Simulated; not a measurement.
# Gd: which structure wins at one pressure

Which of fcc, bcc, hcp, dhcp has the lowest enthalpy for Gd at one common pressure? The runs shown use PAW.

Computed with an electronic-structure code (DFT, PBE, PAW with the program's default frozen-core files, scalar-relativistic, unless a step's input says otherwise).

## (1) The system as given

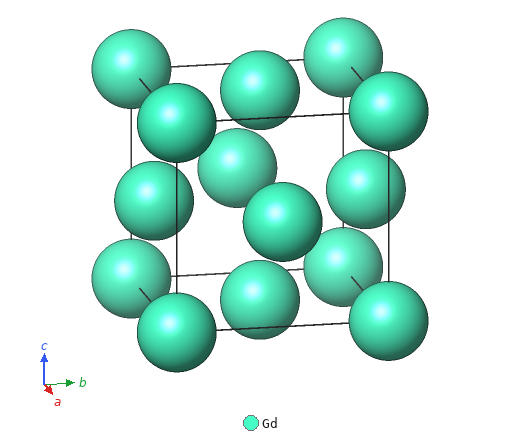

Start, viewed slightly off an axis; gadolinium teal. Atoms on the faces are drawn again on the opposite ones. The cell drawn here is the conventional one.

Coordinates:

```xyz
1
Lattice="0.0000 2.5437 2.5437 2.5437 0.0000 2.5437 2.5437 2.5437 0.0000" Properties=species:S:1:pos:R:3 pbc="T T T"
Gd    0.0000    0.0000    0.0000
```

## (2) Cell relaxed at zero pressure, PAW

input.yaml reads:

```yaml
crystal:
  lattice:
    - [0.0, 2.5436597583, 2.5436597583]
    - [2.5436597583, 0.0, 2.5436597583]
    - [2.5436597583, 2.5436597583, 0.0]
  atoms:
    - { symbol: Gd, position: [0.0, 0.0, 0.0], spin: 7.0 }
magnetization:
  spin_polarized: true
kpoints:
  mp_grid: { grid: [14, 14, 14] }
scf:
  occupations: { method: fermi_dirac, width: 0.05 }
hamiltonian:
  xc: pbe
  pseudopotentials: { kind: paw }
output:
  forces: true
  stress: true
relax:
  f_tol: 0.005
  max_steps: 40
  cell: {}
```

Launch:

```bash
dft run input.yaml --threads 2 --pin off --max-ram 7168MiB --backend cpu --events-out ev --progress --plain --runs-dir out
```

The program printed, shortened:

```text
[...]
Pseudopotentials: kind: paw
Pseudopotential: Gd, paw, valence charge 18, recommended cutoff 420 eV (normal)
Functional definition: PBE
[...]
Crystal: 1 atoms, lattice volume = 32.916 Å³
Basis set: ecut = 420 eV, 645 PW (Γ), exchange–correlation on 50×50×50 points (8 copies of the dense FFT grid, shifted against one another)
Bands: 17, of which v1, the nominal top of the filled ones, is band 9 counted from 1 (8 counted from 0)
Symmetry: 48 space group operations
Space group: Fm-3m (ITA 225), of the structure as read, at distance tolerance 3.2e-5 Å
Magnetic group: BNS 225.116 (UNI 1618), of the structure as read, at distance tolerance 3.2e-5 Å
k-points: 104 of 2744
[...]
Entropy (-TS):   -0.020834 eV (-20.834 meV/atom)
Fermi energy:    12.379419 eV
[...]
--- Forces (eV/Å), atoms counted from 1 ---
  atom   1  Gd    -0.00000000     0.00000000     0.00000000
[...]
--- Stress (GPa, compression-positive) ---
        0.025563      -0.000000       0.000000
       -0.000000       0.025563       0.000000
       -0.000000       0.000000       0.025563
  P = ⅓ Tr σ = 0.0256 GPa (0.256 kbar)
--- Relaxed structure (1 steps of the walk, 1 accepted, 1 SCFs on fresh bases) ---
  F+E_penalty+E_count = -9332.18192012 eV   max|allowed force component| = 0.000e0 eV/Å   (the final SCF, on the basis selected at the relaxed cell)
  cell:  # Å, volume = 32.9160 Å³
    - [0.0, 2.5436597583, 2.5436597583]
    - [2.5436597583, 0.0, 2.5436597583]
    - [2.5436597583, 2.5436597583, 0.0]
  atoms:
    - { symbol: Gd, position: [0.0, 0.0, 0.0] }
```

Wall time 8.7 s (2 threads of Arm Neoverse V1, shared host); peak memory 0.38 GiB.

Relaxation path:

| step | energy from step 1 (eV/cell) | largest force component (eV/Å) | pressure (GPa) | volume (Å³) |
| --- | --- | --- | --- | --- |
| 1 | 0.0000 | 0.0000 | 0.03 | 32.92 |
| 2 | 0.0000 | 0.0000 | 0.03 | 32.92 |

Step 1 is the start. Step 2 repeats the geometry before on a plane-wave basis chosen anew for that cell, so the energy can jump there without any move; the table keeps such jumps.

| input's cell | before | after | change |
| --- | --- | --- | --- |
| a (Å) | 3.597 | 3.597 | +0.0 % |
| b (Å) | 3.597 | 3.597 | +0.0 % |
| c (Å) | 3.597 | 3.597 | +0.0 % |
| volume (Å³/atom) | 32.92 | 32.92 | +0.0 % |

## (3) Volume scaled by 0.49, to set the pressure, PAW

input.yaml reads:

```yaml
crystal:
  lattice:
    - [0.0, 2.005353988, 2.005353988]
    - [2.005353988, 0.0, 2.005353988]
    - [2.005353988, 2.005353988, 0.0]
  atoms:
    - { symbol: Gd, position: [0.0, 0.0, 0.0], spin: 7.0 }
magnetization:
  spin_polarized: true
kpoints:
  mp_grid: { grid: [16, 16, 16] }
scf:
  occupations: { method: fermi_dirac, width: 0.05 }
hamiltonian:
  xc: pbe
  pseudopotentials: { kind: paw }
output:
  forces: true
  stress: true
  eigenvalues: true
```

Launch:

```bash
dft run input.yaml --threads 2 --pin off --max-ram 7168MiB --backend cpu --events-out ev --progress --plain --runs-dir out
```

The program printed:

```text
Engine: dft
[... 3 set-up lines as earlier in the session ...]
  parameter kappa = 0.804
  parameter beta = 0.06672455060314922
  exchange = pbe_x(kappa = kappa, mu = beta*pi^2/3)
  correlation = pbe_c(beta = beta)
Crystal: 1 atoms, lattice volume = 16.129 Å³
Basis set: ecut = 420 eV, 331 PW (Γ), exchange–correlation on 40×40×40 points (8 copies of the dense FFT grid, shifted against one another)
Bands: 17, of which v1, the nominal top of the filled ones, is band 9 counted from 1 (8 counted from 0)
[... 1 set-up line as earlier in the session ...]
Space group: Fm-3m (ITA 225), of the structure as read, at distance tolerance 2.5e-5 Å
Magnetic group: BNS 225.116 (UNI 1618), of the structure as read, at distance tolerance 2.5e-5 Å
k-points: 145 of 4096
Non-local potential: Gd, projectors of the file, l = 0: 3, l = 1: 2, l = 2: 2, l = 3: 3
PAW form: soft (Blöchl's): semilocal exchange-correlation on the pseudo side does not see the compensation charge
PAW one-centre angular grid: Gd, 590 points (default); XC on 64 Gauss nodes
Initial density: superposition of atomic densities (chi_scale 0.1, normalization cell)
Starting moments: Σ|m| = 7 μB on 1 of 1 site
Initial wavefunctions: pseudopotential atomic-orbital guess
Functional: x = pbe(κ = 0.804, μ = 0.2195149727645171), c = pbe(β = 0.06672455060314922)
SCF iter   1: F=—  HF=-9330.417474 eV  |F-HF|=—  |Δ(HF+E_count)|=         —  Δρ=6.05e-2 (↑5.14e-2 ↓6.05e-2)  dr2=1.65e0  dr2_m=1.20e-2  M=6.814 μB ∫|m|=6.814 μB  β_m=0.30  ethr=3.10e-3  ⟨swp⟩=5.6  Hψ=23465  notcnv=0
Mixer restart at iter 1: flushing history
preconditioner: auto → none  [metal: Δε(μ)=0.007 eV  Ē_g=14.232 eV  σ=0.050 eV  W_gap=0.03  n_scr=8 (ndim 8)  ℏωp=37.0 eV  f_vac=0.000  D(μ)=1.36/eV (n_scr^D=14)  sad-step TF]
SCF iter   2: F=—  HF=-9330.165101 eV  |F-HF|=—  |Δ(HF+E_count)|=   2.52e-1  Δρ=4.49e-2 (↑1.97e-2 ↓4.49e-2)  dr2=5.75e-1  dr2_m=2.65e-2  M=6.848 μB ∫|m|=6.848 μB  β_m=0.47  ethr=3.10e-3  ⟨swp⟩=2.7  Hψ=11356  notcnv=0  defer=310
SCF iter   3: F=—  HF=-9329.981391 eV  |F-HF|=—  |Δ(HF+E_count)|=   1.84e-1  Δρ=1.67e-2 (↑3.66e-3 ↓1.67e-2)  dr2=4.48e-2  dr2_m=9.88e-3  M=6.819 μB ∫|m|=6.821 μB  β_m=0.57  ethr=3.10e-3  ⟨swp⟩=2.6  Hψ=8939  notcnv=0  defer=309
SCF iter   4: F=—  HF=-9329.960353 eV  |F-HF|=—  |Δ(HF+E_count)|=   2.10e-2  Δρ=3.69e-3 (↑3.69e-3 ↓1.95e-3)  dr2=7.58e-4  dr2_m=9.78e-4  M=6.778 μB ∫|m|=6.783 μB  β_m=0.79  ethr=2.49e-4  ⟨swp⟩=2.8  Hψ=11524  notcnv=0  defer=310
SCF iter   5: F=—  HF=-9329.964355 eV  |F-HF|=—  |Δ(HF+E_count)|=         —  Δρ=7.62e-4 (↑7.62e-4 ↓7.34e-4)  dr2=5.57e-5  dr2_m=5.93e-5  M=6.747 μB ∫|m|=6.755 μB  β_m=0.79  ethr=4.21e-6  ⟨swp⟩=2.1  Hψ=9359  notcnv=0  defer=310
Mixer restart at iter 5: flushing history
SCF iter   6: F=—  HF=-9329.964686 eV  |F-HF|=—  |Δ(HF+E_count)|=   3.31e-4  Δρ=5.57e-4 (↑5.57e-4 ↓4.10e-4)  dr2=2.12e-5  dr2_m=2.92e-5  M=6.739 μB ∫|m|=6.748 μB  β_m=0.79  ethr=3.10e-7  ⟨swp⟩=2.2  Hψ=8911  notcnv=0  defer=310
SCF iter   7: F=—  HF=-9329.964699 eV  |F-HF|=—  |Δ(HF+E_count)|=   1.31e-5  Δρ=4.20e-4 (↑2.96e-4 ↓4.20e-4)  dr2=3.22e-5  dr2_m=8.67e-6  M=6.737 μB ∫|m|=6.747 μB  β_m=0.73  ethr=1.18e-7  ⟨swp⟩=2.0  Hψ=8527  notcnv=0  defer=310
SCF iter   8: F=—  HF=-9329.964792 eV  |F-HF|=—  |Δ(HF+E_count)|=   9.29e-5  Δρ=1.64e-4 (↑1.64e-4 ↓1.60e-4)  dr2=2.21e-6  dr2_m=2.88e-6  M=6.734 μB ∫|m|=6.744 μB  β_m=0.81  ethr=1.18e-7  ⟨swp⟩=2.0  Hψ=7608  notcnv=0  defer=310
SCF iter   9: F=—  HF=-9329.964812 eV  |F-HF|=—  |Δ(HF+E_count)|=   1.99e-5  Δρ=8.46e-5 (↑6.07e-5 ↓8.46e-5)  dr2=1.09e-7  dr2_m=6.96e-7  M=6.733 μB ∫|m|=6.742 μB  β_m=0.85  ethr=1.23e-8  ⟨swp⟩=2.5  Hψ=7036  notcnv=0  defer=310
SCF iter  10: F=—  HF=-9329.964819 eV  |F-HF|=—  |Δ(HF+E_count)|=   7.94e-6  Δρ=2.82e-5 (↑1.12e-5 ↓2.82e-5)  dr2=4.78e-8  dr2_m=4.66e-8  M=6.732 μB ∫|m|=6.741 μB  β_m=0.93  ethr=6.05e-10  ⟨swp⟩=3.1  Hψ=8675  notcnv=0  defer=310
SCF iter  11: F=—  HF=-9329.964820 eV  |F-HF|=—  |Δ(HF+E_count)|=   7.84e-7  Δρ=4.04e-6 (↑1.37e-6 ↓4.04e-6)  dr2=1.64e-9  dr2_m=8.03e-10  M=6.731 μB ∫|m|=6.741 μB  β_m=0.93  ethr=2.65e-10  ⟨swp⟩=2.2  Hψ=7800  notcnv=0  defer=310
SCF iter  12: F=-9329.964820 eV  HF=-9329.964820 eV  |F-HF|=5.46e-11  |Δ(HF+E_count)|=   1.45e-8  Δρ=7.18e-7 (↑2.15e-7 ↓7.18e-7)  dr2=6.84e-11  dr2_m=1.72e-11  M=6.731 μB ∫|m|=6.741 μB  ethr=9.10e-12  ⟨swp⟩=5.2  Hψ=20913  notcnv=0
SCF 1 converged in 12 iterations: F = -9329.964820 eV  dr2 = 6.84e-11
SCF converged after 12 iterations
Magnetization: 6.7312 μB (12.3656 up, 5.6344 down)
Absolute magnetization: 6.7410 μB (∫|ρ↑−ρ↓|, with the PAW one-centre terms)
Spin contamination: 0.0889 ħ² per cell (⟨S²⟩ above its minimum at these occupations)
Per-site moments (μB) at R_I (Å): [(6.674965182675234, 1.1698495079652864)]
Free energy (F): -9329.964820 eV
Harris-Foulkes:  -9329.964820 eV  (|F-HF|=5.46e-11)
Internal energy: -9329.955457 eV  (E = F + TS)
E sigma→0 (E₀):  -9329.960138 eV
Entropy (-TS):   -0.009364 eV (-9.364 meV/atom)
Fermi energy:    26.359861 eV
--- Per-component energies (eV) ---
  E_band       = 235.609821
  E_kinetic    = 422.031540
  E_local      = -1263.901178  (includes V_loc(G=0)·N_el)
  E_nonlocal   = 293.131688
  E_hartree    = 576.557071
  E_xc         = -239.748604
  E_vxc        = -262.052583  (∫ρ·V_xc dr)
  E_paw        = -6451.338946  (= ΣΔE_a)
  E_vpaw       = -106.713396  (= ΣTr[D̂ρ^β])
  E_aug_tail   = 0.000000  (compensation charges beyond the density's cutoff)
  E_ewald      = -2666.687026
  E_smearing   = -0.009364  (= −TS)
  E_closure    = 0.000000  (closes the sum)
  Σ components = -9329.964820   (vs F -9329.964820, Δ=0.00e0)
--- Forces (eV/Å), atoms counted from 1 ---
  atom   1  Gd     0.00000000    -0.00000000    -0.00000000
  max |Σ_I F_I| component: 8.63e-32 eV/Å
--- Stress (GPa, compression-positive) ---
       70.197230       0.000000       0.000000
       -0.000000      70.197230       0.000000
       -0.000000       0.000000      70.197230
  P = ⅓ Tr σ = 70.1972 GPa (701.972 kbar)
--- Band table (eV; the first three rows and the last of 290) ---
  k-point 0 ↑: bands = ["-18.6741", "6.6645", "6.6645", "6.6645", "22.3184", "22.3335", "22.8054", "22.8054", "22.8054", "23.4281", "23.4281", "23.4281", "28.1576", "28.1576", "28.1576", "33.2156", "33.2156"]
  k-point 1 ↑: bands = ["-18.6395", "6.4181", "6.6386", "6.6386", "22.3328", "22.6009", "22.7956", "22.8165", "22.8165", "23.3893", "23.3893", "23.4290", "28.0410", "28.3057", "28.3057", "33.0545", "33.0545"]
  k-point 2 ↑: bands = ["-18.5395", "5.7557", "6.5658", "6.5658", "22.3318", "22.7658", "22.8485", "22.8485", "23.2943", "23.2943", "23.3121", "23.4314", "27.8370", "28.6606", "28.6606", "32.7300", "32.7300"]
  k-point 144 ↓: bands = ["-14.3438", "5.1432", "5.1432", "6.6328", "24.9050", "27.0245", "27.0245", "27.2926", "28.0589", "28.0589", "28.2677", "28.5000", "29.6523", "29.6523", "32.9175", "40.4145", "44.9216"]
```

Run time: 5.5 s. Hardware: 2 threads of Arm Neoverse V1, shared host; peak memory 0.37 GiB.

Result: pressure 70.20 GPa; no gap; spin moments Gd 6.67 μB.

## (4) Fcc relaxed under pressure, PAW

Edit input.yaml of step 3 so:

```diff
@@ -20 +20,9 @@
   eigenvalues: true
+  write_density: true
+  write_potential: true
+  elf: true
+  volumetric_format: npy
+relax:
+  f_tol: 0.005
+  max_steps: 40
+  cell: { p_target: 70.0, stress_tol: 0.035 }
```

Launch:

```bash
dft run input.yaml --threads 2 --pin off --max-ram 7168MiB --backend cpu --events-out ev --progress --plain --runs-dir out
```

The program printed, shortened:

```text
[...]
[... 3 set-up lines as earlier in the session ...]
[...]
Crystal: 1 atoms, lattice volume = 16.129 Å³
Basis set: ecut = 420 eV, 331 PW (Γ), exchange–correlation on 40×40×40 points (8 copies of the dense FFT grid, shifted against one another)
Bands: 17, of which v1, the nominal top of the filled ones, is band 9 counted from 1 (8 counted from 0)
[...]
relax step   2: F+E_penalty+E_count = -9329.98302939 eV  Δ(F+E_penalty+E_count) = -1.821e-2 eV  max|allowed force component| = 0.000e0 eV/Å  Δτ_max = 0.0000 Å  P = +69.602 GPa  Ω = 16.171 Å³  energy of the carried Pulay correction = -2.056e-5 eV  (7 SCF iters, dr2 threshold 9.73e-8 eV, [...]
SCF iter   4: F=—  HF=-9329.970856 eV  |F-HF|=—  |Δ(HF+E_count)|=   4.65e-6  Δρ=3.39e-5 (↑3.10e-5 ↓3.39e-5)  dr2=8.49e-8  dr2_m=1.18e-7  M=6.733 μB ∫|m|=6.742 μB  β_m=0.76  ethr=4.30e-10  ⟨swp⟩=2.8  Hψ=8559  notcnv=0
```

## (5) More of the same log: fcc relaxed under pressure, PAW files

The log, continued:

```text
SCF iter   5: F=—  HF=-9329.970857 eV  |F-HF|=—  |Δ(HF+E_count)|=   1.41e-6  Δρ=2.12e-5 (↑6.60e-6 ↓2.12e-5)  dr2=4.12e-8  dr2_m=2.24e-8  M=6.732 μB ∫|m|=6.742 μB  β_m=0.88  ethr=4.30e-10  ⟨swp⟩=2.2  Hψ=7402  notcnv=0
SCF iter   6: F=—  HF=-9329.970858 eV  |F-HF|=—  |Δ(HF+E_count)|=   4.80e-7  Δρ=5.24e-6 (↑5.24e-6 ↓3.35e-6)  dr2=1.30e-9  dr2_m=2.54e-9  M=6.732 μB ∫|m|=6.742 μB  β_m=0.94  ethr=2.29e-10  ⟨swp⟩=2.3  Hψ=7900  notcnv=0
SCF iter   7: F=—  HF=-9329.970858 eV  |F-HF|=—  |Δ(HF+E_count)|=   1.06e-8  Δρ=1.20e-6 (↑1.20e-6 ↓9.87e-7)  dr2=7.37e-11  dr2_m=1.51e-10  M=6.732 μB ∫|m|=6.742 μB  β_m=0.97  ethr=7.25e-12  ⟨swp⟩=2.0  Hψ=7552  notcnv=0
SCF iter   8: F=—  HF=-9329.970858 eV  |F-HF|=—  |Δ(HF+E_count)|=  3.07e-10  Δρ=4.35e-7 (↑7.14e-8 ↓4.35e-7)  dr2=2.80e-11  dr2_m=5.48e-12  M=6.732 μB ∫|m|=6.742 μB  β_m=0.99  ethr=1.00e-12  ⟨swp⟩=2.0  Hψ=7613  notcnv=0
SCF iter   9: F=—  HF=-9329.970858 eV  |F-HF|=—  |Δ(HF+E_count)|=  1.26e-10  Δρ=1.03e-7 (↑2.43e-8 ↓1.03e-7)  dr2=1.84e-12  dr2_m=2.47e-13  M=6.732 μB ∫|m|=6.742 μB  β_m=0.99  ethr=1.00e-12  ⟨swp⟩=2.3  Hψ=7598  notcnv=0
SCF iter  10: F=-9329.970858 eV  HF=-9329.970858 eV  |F-HF|=9.09e-12  |Δ(HF+E_count)|=  1.82e-12  Δρ=2.27e-8 (↑4.84e-9 ↓2.27e-8)  dr2=8.30e-14  dr2_m=1.31e-14  M=6.732 μB ∫|m|=6.742 μB  ethr=1.00e-12  ⟨swp⟩=4.2  Hψ=18853  notcnv=0
SCF 3 converged in 10 iterations: F = -9329.970858 eV  dr2 = 8.30e-14
relax step   3: F+E_penalty+E_count = -9329.97085792 eV  Δ(F+E_penalty+E_count) = -6.038e-3 eV  max|allowed force component| = 0.000e0 eV/Å  Δτ_max = 0.0000 Å  P = +70.000 GPa  Ω = 16.143 Å³  energy of the carried Pulay correction = -6.803e-6 eV  (10 SCF iters, accepted)
Initial wavefunctions: pseudopotential atomic-orbital guess (no wavefunctions were taken with the density)
iter 1 solved again at ethr=3.72e-9 eV; its pass at ethr=3.10e-3 eV (dr2=6.70e-7 eV) is discarded
SCF iter   1: F=—  HF=-9329.970864 eV  |F-HF|=—  |Δ(HF+E_count)|=         —  Δρ=7.78e-7 (↑5.39e-7 ↓7.78e-7)  dr2=7.81e-12  dr2_m=5.24e-11  M=6.732 μB ∫|m|=6.742 μB  β_m=0.65  ethr=3.72e-9  ⟨swp⟩=4.1  Hψ=41624  notcnv=0
eigensolver tolerance schedule: the retry pair's looser diagonalisation over-reported the residual by 85749.67 of it (diagonalisation noise at 0.11 of the residual, at the tolerance the schedule requests for it); recorded, not acted on — ethr = c·dr2/N_el stays at c = 1.0e-1
preconditioner: auto → none  [metal: Δε(μ)=0.033 eV  Ē_g=14.464 eV  σ=0.050 eV  W_gap=0.16  n_scr=8 (ndim 8)  ℏωp=37.0 eV  f_vac=0.000  D(μ)=1.11/eV (n_scr^D=14)]
SCF iter   2: F=—  HF=-9329.970864 eV  |F-HF|=—  |Δ(HF+E_count)|=   3.15e-8  Δρ=3.62e-7 (↑1.81e-7 ↓3.62e-7)  dr2=2.74e-12  dr2_m=9.25e-12  M=6.732 μB ∫|m|=6.742 μB  β_m=0.65  ethr=1.00e-12  ⟨swp⟩=2.8  Hψ=8427  notcnv=0
SCF iter   3: F=—  HF=-9329.970864 eV  |F-HF|=—  |Δ(HF+E_count)|=  1.46e-11  Δρ=5.17e-8 (↑2.88e-8 ↓5.17e-8)  dr2=8.38e-13  dr2_m=5.81e-14  M=6.732 μB ∫|m|=6.742 μB  β_m=0.59  ethr=1.00e-12  ⟨swp⟩=1.0  Hψ=4931  notcnv=0
SCF iter   4: F=-9329.970864 eV  HF=-9329.970864 eV  |F-HF|=1.82e-12  |Δ(HF+E_count)|=  5.46e-12  Δρ=9.66e-8 (↑1.21e-8 ↓9.66e-8)  dr2=1.02e-12  dr2_m=3.85e-13  M=6.732 μB ∫|m|=6.742 μB  ethr=1.00e-12  ⟨swp⟩=4.4  Hψ=19534  notcnv=0
SCF 4 converged in 4 iterations: F = -9329.970864 eV  dr2 = 1.02e-12
relax step   4: F+E_penalty+E_count = -9329.97086445 eV  Δ(F+E_penalty+E_count) = -6.529e-6 eV  max|allowed force component| = 0.000e0 eV/Å  Δτ_max = 0.0000 Å  P = +70.000 GPa  Ω = 16.143 Å³  stress off target by 5.29e-5 GPa  SCF on the basis re-selected at this cell (its energy is not comparable with the rows above)  (4 SCF iters)
basis re-selected at this cell: Δ(F+E_penalty+E_count) = -6.529e-6 eV, ΔP = +0.000 GPa vs the last step (what re-selecting the basis moved, of the pressure what is left beyond the Pulay correction that the steps carried, after the strain that the cell walked since its last selection, with what the two solves' SCF thresholds leave and, on support functions, any second-order correction that the steps lacked; it is no measure of the basis error at this ecutwfc). This SCF's stress stands 5.29e-5 GPa from its target on what of the cell is left free (relax.cell.stress_tol is 3.50e-2 GPa) and its largest allowed force component is 0.00e0 eV/Å (relax.f_tol is 5.00e-3 eV/Å): within both
SCF converged after 4 iterations
Magnetization: 6.7320 μB (12.3660 up, 5.6340 down)
Absolute magnetization: 6.7418 μB (∫|ρ↑−ρ↓|, with the PAW one-centre terms)
Spin contamination: 0.0888 ħ² per cell (⟨S²⟩ above its minimum at these occupations)
Per-site moments (μB) at R_I (Å): [(6.67577979896344, 1.1701834283348342)]
Free energy (F): -9329.970864 eV
Harris-Foulkes:  -9329.970864 eV  (|F-HF|=1.82e-12)
Internal energy: -9329.961470 eV  (E = F + TS)
E sigma→0 (E₀):  -9329.966167 eV
Entropy (-TS):   -0.009395 eV (-9.395 meV/atom)
Fermi energy:    26.337091 eV
--- Per-component energies (eV) ---
  E_band       = 235.199040
  E_kinetic    = 421.996787
  E_local      = -1264.989443  (includes V_loc(G=0)·N_el)
  E_nonlocal   = 293.122384
  E_hartree    = 576.905838
  E_xc         = -239.738061
  E_vxc        = -262.037778  (∫ρ·V_xc dr)
  E_paw        = -6451.332906  (= ΣΔE_a)
  E_vpaw       = -106.704634  (= ΣTr[D̂ρ^β])
  E_aug_tail   = 0.000000  (compensation charges beyond the density's cutoff)
  E_ewald      = -2665.926068
  E_smearing   = -0.009395  (= −TS)
  E_closure    = 0.000000  (closes the sum)
  Σ components = -9329.970864   (vs F -9329.970864, Δ=0.00e0)
--- Forces (eV/Å), atoms counted from 1 ---
  atom   1  Gd    -0.00000000     0.00000000    -0.00000000
  max |Σ_I F_I| component: 2.88e-32 eV/Å
--- Stress (GPa, compression-positive) ---
       69.999947      -0.000000      -0.000000
       -0.000000      69.999947      -0.000000
       -0.000000      -0.000000      69.999947
  P = ⅓ Tr σ = 69.9999 GPa (699.999 kbar)
--- Band table (eV; the first three rows and the last of 290) ---
  k-point 0 ↑: bands = ["-18.6943", "6.6377", "6.6377", "6.6377", "22.2908", "22.3111", "22.7819", "22.7819", "22.7819", "23.4034", "23.4034", "23.4034", "28.1349", "28.1349", "28.1349", "33.1882", "33.1882"]
  k-point 1 ↑: bands = ["-18.6598", "6.3919", "6.6119", "6.6119", "22.3104", "22.5730", "22.7721", "22.7930", "22.7930", "23.3647", "23.3647", "23.4042", "28.0181", "28.2827", "28.2827", "33.0272", "33.0272"]
  k-point 2 ↑: bands = ["-18.5601", "5.7309", "6.5392", "6.5392", "22.3095", "22.7424", "22.8249", "22.8249", "23.2699", "23.2699", "23.2837", "23.4067", "27.8134", "28.6373", "28.6373", "32.7030", "32.7030"]
  k-point 144 ↓: bands = ["-14.3675", "5.1239", "5.1239", "6.6110", "24.8831", "27.0021", "27.0021", "27.2700", "28.0352", "28.0352", "28.2439", "28.4758", "29.6257", "29.6257", "32.8900", "40.3805", "44.8829"]
--- Relaxed structure (3 steps of the walk, 2 accepted, 1 SCFs on fresh bases) ---
  F+E_penalty+E_count = -9329.97086445 eV   max|allowed force component| = 0.000e0 eV/Å   (the final SCF, on the basis selected at the relaxed cell)
  cell:  # Å, volume = 16.1427 Å³
    - [3.057223219737354e-34, 2.0059263937155967, 2.0059263937155967]
    - [2.0059263937155967, -5.095372032895589e-35, 2.0059263937155967]
    - [2.0059263937155967, 2.0059263937155967, 2.547686016447795e-34]
  atoms:
    - { symbol: Gd, position: [0.0, 0.0, 0.0] }
```

Wall time 15 s (2 threads of Arm Neoverse V1, shared host); peak memory 0.36 GiB.

Step by step:

| step | energy from step 1 (eV/cell) | largest force component (eV/Å) | pressure (GPa) | volume (Å³) |
| --- | --- | --- | --- | --- |
| 1 | 0.0000 | 0.0000 | 70.20 | 16.13 |
| 2x | -0.0182 | 0.0000 | 69.60 | 16.17 |
| 3 | -0.0060 | 0.0000 | 70.00 | 16.14 |
| 4 | -0.0060 | 0.0000 | 70.00 | 16.14 |

Step 1 is the start. Step 4 repeats the geometry before on a plane-wave basis chosen anew for that cell, so the energy can jump there without any move; the table keeps such jumps. 1 step was tried and not accepted (2; marked x where the table lists them).

| input's cell | before | after | change |
| --- | --- | --- | --- |
| a (Å) | 2.836 | 2.837 | +0.0 % |
| b (Å) | 2.836 | 2.837 | +0.0 % |
| c (Å) | 2.836 | 2.837 | +0.0 % |
| volume (Å³/atom) | 16.13 | 16.14 | +0.1 % |

Read from it: pressure 70.00 GPa; no gap; spin moments Gd 6.68 μB.

[end of part 1 of 4]
